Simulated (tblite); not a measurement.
**C4H13GeSi: geometry relaxation**

System: C4H13GeSi, multiplicity 2.
Method: GFN2-xTB geometry optimisation, gas phase (tblite 0.8.0).

It belongs to a series of runs on one base structure; here: H removed from Ge.

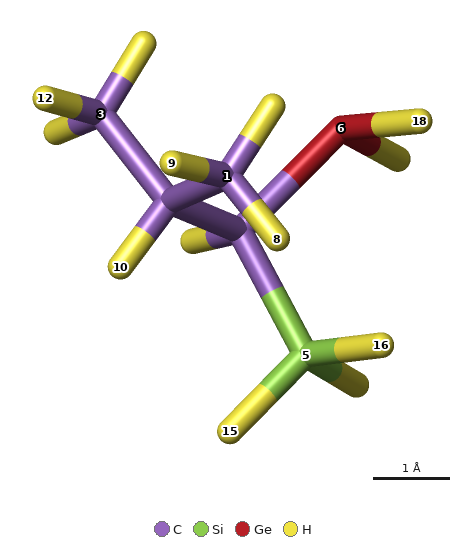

**Figure 1.** The starting structure (stick view, seen at a tilt; atoms are numbered from 1 in the order of the input). Sticks mark near contacts. Bond lengths as drawn: C–C 1.52 to 1.56 Å, C–Ge 1.96 Å, C–H 1.10 to 1.12 Å, C–Si 1.88 Å, Ge–H 1.55 to 1.56 Å and H–Si 1.47 Å.

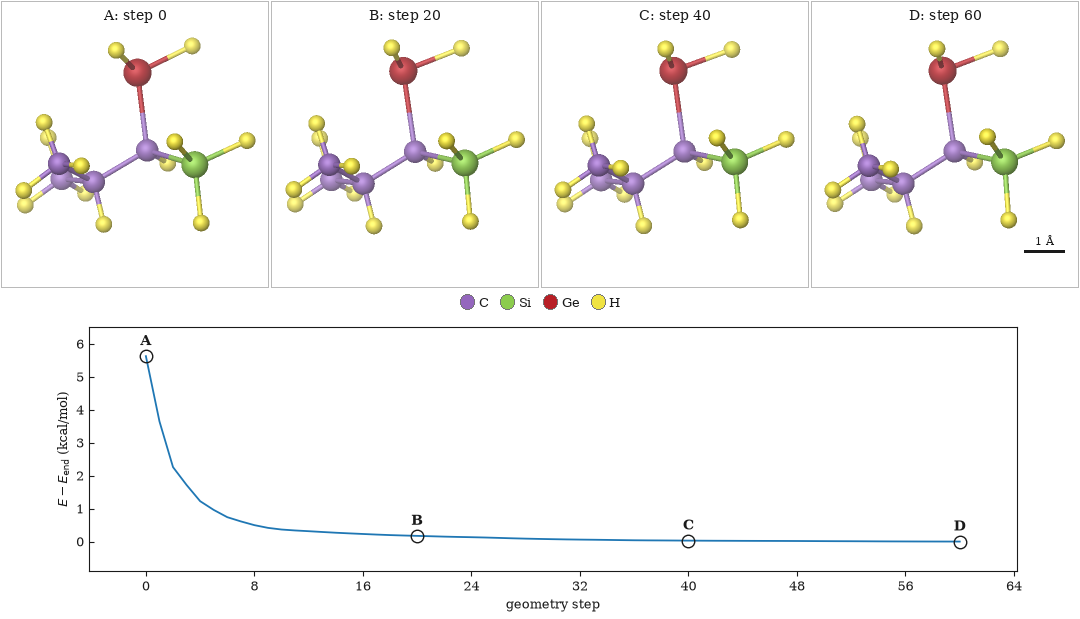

**Figure 2.** Frames of the relaxation (ball-and-stick view, seen at a tilt) above the curves, on which the letters mark them (steps are counted from 0).

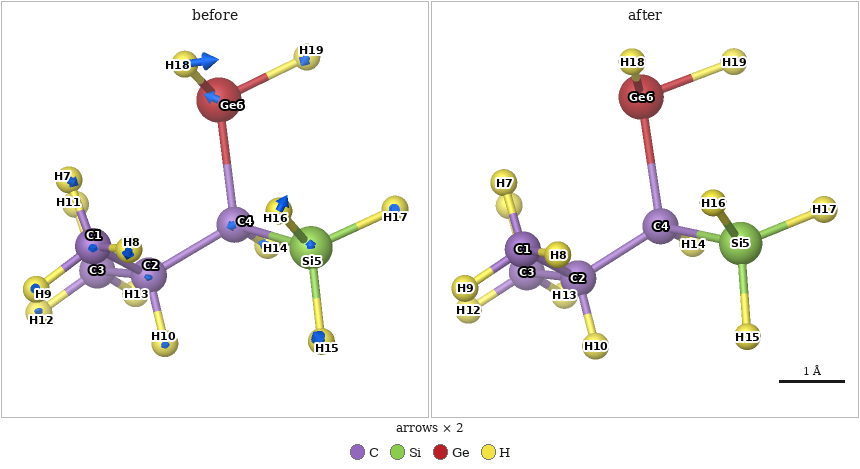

**Figure 3.** Before (left) and after (right) the relaxation, at one scale (ball-and-stick view, seen at a tilt). The blue arrows give the displacements, magnified 2 times. The largest move after the best rigid fit is that of H18, 0.29 Å. By element the largest moves are H 0.29 Å, Ge 0.13 Å, Si 0.07 Å, C 0.07 Å. Distances before and after: C4–Ge6 1.960 → 2.040 Å, C2–C4 1.558 → 1.521 Å, C3–H12 1.123 → 1.088 Å, C1–C2 1.548 → 1.523 Å. Among the angles that change: H18–Ge6–H19 108.6° → 97.0°, C4–Ge6–H19 109.2° → 102.8°, C4–Ge6–H18 110.0° → 106.9°. The energy falls by 5.63 kcal/mol in 60 geometry steps. Largest force component: 0.92 eV/Å at the start, 0.007 eV/Å at the end. (Atoms are counted from 1 in the order of the input.)

The input that produced these results follows, with the program's output.

### The input
```
{"job": {"kind": "relax", "xc": "GFN2-xTB", "basis": "xTB"}, "charge": 0, "multiplicity": 2}
C     -1.151800    -1.096900     0.664000
C     -0.859200     0.001600    -0.386300
C     -1.797300     1.183300    -0.185000
C      0.626300     0.470100    -0.390500
Si     1.800500    -0.869500    -0.995300
Ge     1.257900     1.105300     1.353300
H     -1.046500    -0.704300     1.695200
H     -0.488400    -1.965700     0.534900
H     -2.201400    -1.450800     0.543300
H     -1.080600    -0.432500    -1.375200
H     -1.677100     1.646100     0.811700
H     -2.864900     0.848300    -0.284400
H     -1.624700     1.959000    -0.956100
H      0.732600     1.305500    -1.100200
H      1.315000    -1.380900    -2.287500
H      1.893900    -1.961100    -0.013400
H      3.139200    -0.280000    -1.184100
H      1.337100    -0.081500     2.355800
H      2.679600     1.713100     1.192600
```

The first line tells a small driver script what to run in tblite; the rest is the geometry in Å.

Launch command:
```bash
OMP_NUM_THREADS=1 python <driver script> task.json out
```

### The program's output
```
step      E/eV     max force
  0    -511.27381    1.356
  1    -511.35962    1.069
  2    -511.41985    0.649
  3    -511.44334    0.389
  4    -511.46467    0.304
  5    -511.47616    0.244
  6    -511.48572    0.246
  7    -511.49128    0.229
  8    -511.49621    0.183
  9    -511.49979    0.159
 10    -511.50197    0.096
 11    -511.50320    0.101
 12    -511.50417    0.090
 13    -511.50521    0.098
 14    -511.50619    0.080
 15    -511.50704    0.109
 16    -511.50783    0.113
 17    -511.50861    0.081
 18    -511.50929    0.070
 19    -511.50984    0.056
 20    -511.51033    0.067
 21    -511.51082    0.075
 22    -511.51131    0.053
 23    -511.51173    0.039
 24    -511.51208    0.042
 25    -511.51248    0.055
 26    -511.51299    0.062
 27    -511.51352    0.052
 28    -511.51397    0.045
 29    -511.51435    0.054
 30    -511.51469    0.058
 31    -511.51499    0.046
 32    -511.51523    0.038
 33    -511.51542    0.039
 34    -511.51564    0.053
 35    -511.51590    0.056
 36    -511.51612    0.040
 37    -511.51625    0.023
 38    -511.51634    0.027
 39    -511.51645    0.037
 40    -511.51657    0.033
 41    -511.51667    0.021
 42    -511.51675    0.017
 43    -511.51681    0.025
 44    -511.51688    0.027
 45    -511.51693    0.018
 46    -511.51697    0.014
 47    -511.51702    0.017
 48    -511.51708    0.028
 49    -511.51717    0.035
 50    -511.51725    0.026
 51    -511.51732    0.021
 52    -511.51738    0.022
 53    -511.51746    0.031
 54    -511.51755    0.032
 55    -511.51762    0.018
 56    -511.51767    0.015
 57    -511.51772    0.016
 58    -511.51776    0.023
 59    -511.51779    0.018
 60    -511.51781    0.008
```

### Trajectory as extended XYZ (Å, eV, eV/Å), 6 of the 61 frames kept, from step=0 to step=60
```
19
Properties=species:S:1:pos:R:3:forces:R:3 step=0 energy=-511.27381
C    -1.1518   -1.0969    0.6640   -0.3090   0.1110  -0.0420
C    -0.8592    0.0016   -0.3863    0.4030  -0.1730   0.2240
C    -1.7973    1.1833   -0.1850   -0.8800   0.2620  -0.1590
C     0.6263    0.4701   -0.3905   -0.9210  -0.3650  -0.5400
Si    1.8005   -0.8695   -0.9953    0.5410  -0.3700  -0.1090
Ge    1.2579    1.1053    1.3533   -0.5710   0.8940   0.8450
H    -1.0465   -0.7043    1.6952    0.0100  -0.1640  -0.6020
H    -0.4884   -1.9657    0.5349   -0.2400   0.4170   0.0600
H    -2.2014   -1.4508    0.5433    0.7170   0.2600   0.0880
H    -1.0806   -0.4325   -1.3752    0.0740   0.0710   0.0920
H    -1.6771    1.6461    0.8117    0.0540  -0.2650  -0.4300
H    -2.8649    0.8483   -0.2844    0.9090   0.3080   0.1320
H    -1.6247    1.9590   -0.9561   -0.0570  -0.3840   0.4320
H     0.7326    1.3055   -1.1002   -0.1890  -0.0950   0.1880
H     1.3150   -1.3809   -2.2875    0.0080  -0.0060   0.0800
H     1.8939   -1.9611   -0.0134    0.0230   0.0540  -0.1290
H     3.1392   -0.2800   -1.1841   -0.1640  -0.0770   0.0120
H     1.3371   -0.0815    2.3558    0.4070  -0.1080  -0.1200
H     2.6796    1.7131    1.1926    0.1870  -0.3690  -0.0220
19
Properties=species:S:1:pos:R:3:forces:R:3 step=12 energy=-511.50417
C    -1.1582   -1.0772    0.6420   -0.0170  -0.0120   0.0110
C    -0.8741   -0.0066   -0.4023    0.0420  -0.0080  -0.0350
C    -1.8096    1.1786   -0.1968   -0.0500   0.0270  -0.0050
C     0.5783    0.4467   -0.3874    0.0270   0.0310   0.0100
Si    1.8203   -0.8756   -0.9710    0.0170  -0.0010   0.0150
Ge    1.1708    1.1844    1.4187   -0.0400  -0.0260  -0.0300
H    -1.0251   -0.6697    1.6437    0.0070   0.0200   0.0110
H    -0.4890   -1.9250    0.5226   -0.0040  -0.0140  -0.0100
H    -2.1829   -1.4303    0.5480   -0.0190  -0.0150   0.0220
H    -1.0823   -0.4336   -1.3918   -0.0340  -0.0210  -0.0710
H    -1.6489    1.6103    0.7918    0.0090   0.0090   0.0210
H    -2.8483    0.8646   -0.2713   -0.0270   0.0120   0.0050
H    -1.6280    1.9500   -0.9423   -0.0100   0.0140  -0.0150
H     0.6712    1.2926   -1.0773    0.0110   0.0110   0.0020
H     1.3237   -1.3871   -2.2561   -0.0180  -0.0100   0.0010
H     1.9202   -1.9870   -0.0263    0.0300  -0.0040   0.0270
H     3.1356   -0.2747   -1.1840   -0.0040   0.0350   0.0290
H     1.4543   -0.0548    2.3284    0.0380  -0.0600   0.0550
H     2.6622    1.6034    1.2040    0.0410   0.0130  -0.0430
19
Properties=species:S:1:pos:R:3:forces:R:3 step=24 energy=-511.51208
C    -1.1667   -1.0729    0.6303   -0.0040  -0.0050   0.0180
C    -0.8866   -0.0057   -0.4191   -0.0310  -0.0050   0.0050
C    -1.8208    1.1832   -0.2056    0.0120   0.0020   0.0090
C     0.5680    0.4385   -0.3845   -0.0260   0.0060  -0.0300
Si    1.8247   -0.8729   -0.9548    0.0080  -0.0120   0.0060
Ge    1.1764    1.1458    1.4275    0.0060   0.0110   0.0180
H    -1.0109   -0.6530    1.6239   -0.0140  -0.0160   0.0330
H    -0.5003   -1.9230    0.5077   -0.0150  -0.0130  -0.0160
H    -2.1940   -1.4244    0.5610   -0.0080   0.0030  -0.0020
H    -1.1015   -0.4297   -1.4106    0.0300   0.0030  -0.0120
H    -1.6427    1.6098    0.7828   -0.0150   0.0250   0.0040
H    -2.8629    0.8750   -0.2664    0.0150  -0.0030   0.0010
H    -1.6466    1.9569   -0.9512    0.0020  -0.0100  -0.0040
H     0.6768    1.2917   -1.0616    0.0070   0.0410  -0.0060
H     1.3252   -1.4022   -2.2314    0.0130  -0.0120  -0.0030
H     1.9599   -1.9730   -0.0018    0.0030  -0.0180   0.0300
H     3.1247   -0.2365   -1.1531    0.0110   0.0160  -0.0200
H     1.5101   -0.0911    2.3431    0.0170  -0.0110  -0.0330
H     2.6576    1.5927    1.1564   -0.0120  -0.0040   0.0010
19
Properties=species:S:1:pos:R:3:forces:R:3 step=36 energy=-511.51612
C    -1.1811   -1.0757    0.6278   -0.0040   0.0170  -0.0100
C    -0.8936   -0.0017   -0.4151    0.0130  -0.0010  -0.0120
C    -1.8264    1.1905   -0.2092    0.0130  -0.0190   0.0070
C     0.5609    0.4424   -0.3791    0.0130  -0.0250  -0.0290
Si    1.8324   -0.8659   -0.9351   -0.0200   0.0090   0.0010
Ge    1.1856    1.1226    1.4367    0.0110  -0.0010   0.0160
H    -1.0139   -0.6749    1.6281    0.0030   0.0050   0.0000
H    -0.5318   -1.9372    0.4879   -0.0120   0.0160  -0.0100
H    -2.2152   -1.4074    0.5601   -0.0070  -0.0060  -0.0010
H    -1.1008   -0.4227   -1.4099    0.0030  -0.0030   0.0020
H    -1.6484    1.6328    0.7723    0.0080   0.0040   0.0050
H    -2.8674    0.8791   -0.2622   -0.0110   0.0000  -0.0030
H    -1.6566    1.9537   -0.9669    0.0040  -0.0150   0.0090
H     0.6735    1.3023   -1.0488   -0.0110  -0.0060   0.0110
H     1.3505   -1.4340   -2.2011   -0.0210  -0.0020  -0.0080
H     1.9845   -1.9487    0.0365    0.0060   0.0050   0.0170
H     3.1171   -0.2066   -1.1599    0.0130   0.0020  -0.0010
H     1.5705   -0.1386    2.2978    0.0020   0.0060  -0.0090
H     2.6504    1.5991    1.1325   -0.0040   0.0130   0.0160
19
Properties=species:S:1:pos:R:3:forces:R:3 step=48 energy=-511.51708
C    -1.1863   -1.0761    0.6232   -0.0020   0.0000   0.0050
C    -0.8928   -0.0033   -0.4181   -0.0060  -0.0010   0.0020
C    -1.8234    1.1891   -0.2100   -0.0080   0.0020   0.0060
C     0.5613    0.4403   -0.3812    0.0010   0.0150   0.0240
Si    1.8315   -0.8656   -0.9341    0.0210  -0.0170  -0.0070
Ge    1.1860    1.1161    1.4409   -0.0040  -0.0050  -0.0020
H    -1.0142   -0.6772    1.6236    0.0100  -0.0020   0.0000
H    -0.5440   -1.9418    0.4792   -0.0040   0.0040   0.0010
H    -2.2235   -1.4001    0.5588    0.0070  -0.0020  -0.0090
H    -1.0995   -0.4235   -1.4129   -0.0020  -0.0010  -0.0110
H    -1.6406    1.6318    0.7708    0.0050   0.0050  -0.0030
H    -2.8655    0.8791   -0.2578    0.0030   0.0060  -0.0080
H    -1.6546    1.9508   -0.9692   -0.0060  -0.0050   0.0090
H     0.6703    1.3036   -1.0455    0.0060   0.0040  -0.0050
H     1.3373   -1.4442   -2.1918   -0.0010  -0.0050   0.0090
H     1.9950   -1.9327    0.0537   -0.0020  -0.0040  -0.0050
H     3.1160   -0.2070   -1.1685   -0.0070  -0.0020  -0.0100
H     1.5922   -0.1494    2.2831   -0.0010   0.0000   0.0050
H     2.6450    1.6194    1.1483   -0.0110   0.0070  -0.0020
19
Properties=species:S:1:pos:R:3:forces:R:3 step=60 energy=-511.51781
C    -1.1861   -1.0768    0.6163   -0.0020  -0.0020  -0.0010
C    -0.8901   -0.0015   -0.4215   -0.0040   0.0020   0.0030
C    -1.8197    1.1913   -0.2096   -0.0010  -0.0010   0.0000
C     0.5650    0.4387   -0.3763   -0.0040   0.0050   0.0030
Si    1.8311   -0.8717   -0.9319   -0.0060   0.0000   0.0000
Ge    1.1739    1.1073    1.4522    0.0030   0.0060  -0.0050
H    -1.0064   -0.6826    1.6174    0.0010  -0.0050  -0.0020
H    -0.5499   -1.9459    0.4663    0.0010   0.0010  -0.0010
H    -2.2253   -1.3935    0.5539   -0.0010  -0.0070  -0.0010
H    -1.0948   -0.4177   -1.4188   -0.0030   0.0040   0.0040
H    -1.6337    1.6334    0.7709    0.0020   0.0010  -0.0040
H    -2.8621    0.8824   -0.2550   -0.0010   0.0000  -0.0060
H    -1.6536    1.9535   -0.9687    0.0020   0.0010   0.0040
H     0.6799    1.3043   -1.0370    0.0020   0.0030  -0.0010
H     1.3168   -1.4680   -2.1724   -0.0020  -0.0060  -0.0040
H     2.0089   -1.9293    0.0634    0.0060  -0.0010   0.0030
H     3.1083   -0.2113   -1.1974    0.0010  -0.0010   0.0000
H     1.6117   -0.1569    2.2803    0.0030   0.0010   0.0050
H     2.6166    1.6538    1.1607    0.0020  -0.0010   0.0020
```

### Summary

```csv
quantity,value
outcome,converged
total energy,−511.5178 eV
hardware,"1 CPU thread, shared host"
wall time,0.67 s
peak memory,0.18 GiB
```

Hardware: one thread of Arm Neoverse N1. The machine was shared with other jobs.
